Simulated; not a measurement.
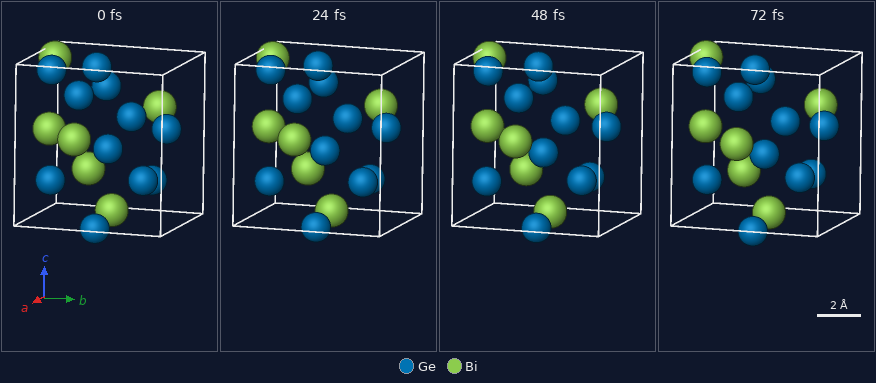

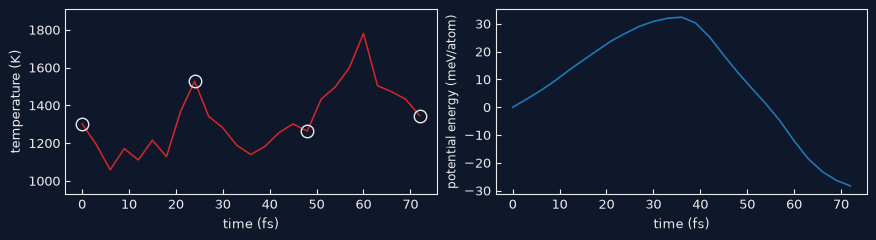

First-principles dynamics of an amorphous cell of composition Ge5Bi3 (16 atoms in the cell), 72 fs long. Frames and the history of the run. Style: spheres-only. Shown: the simulation cell, slightly off an axis.

These are results of DFT PBE, scalar-relativistic, plane waves, PAW, not measurements. Set-up: plane-wave cutoff 320 eV; k-point mesh 1 × 1 × 1; Fermi-Dirac smearing 0.12 eV; volume 0.96 times that of the reference cell; set temperature 1390 K; time step 3 fs.

Q: Describe the run.

A: The mean temperature in the second half is 1401 K (standard deviation 171 K). The potential energy still changes at the end, so equilibrium isn't shown. The potential energy in the second half lies on average 1.1 meV per atom above the first frame. The mean pressure there is 9.3 GPa. Root-mean-square distances from the starting positions over the second half, with the common drift of all atoms taken out: Ge 0.23 Å, Bi 0.18 Å. The run lasts only 72 fs, too short to tell vibration from diffusion.

Limits of the set-up: the cutoff lies below the recommended one; the periodic images lie only 7.0 Å apart, so the values are limited by the cell's size.

The run took 46 s on 2 threads of Arm Neoverse V2, with other jobs on the host, peak memory 0.52 GiB.
